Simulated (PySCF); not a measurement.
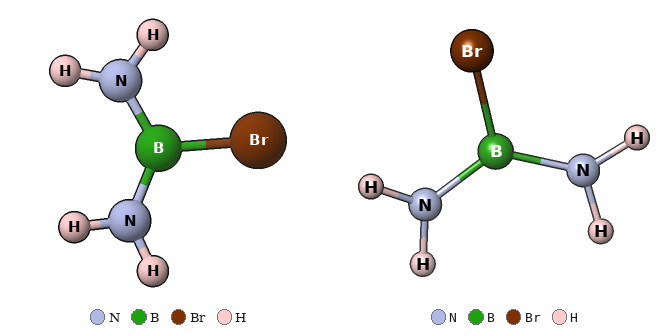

Two views of one molecule.

Geometry: a distorted geometry made from a computed GFN2-xTB structure, not a minimum.

> Give the formula.

BBrH4N2, 8 atoms: 1 boron, 1 bromine, 4 hydrogen and 2 nitrogen.

> Count the bonded pairs by element.

4 N–H, 2 B–N, 1 B–Br.

The PBE0/pcSseg-1 NMR shielding run behind this (8 atoms in its input) took 6.6 s of wall time on one thread (processor not recorded).
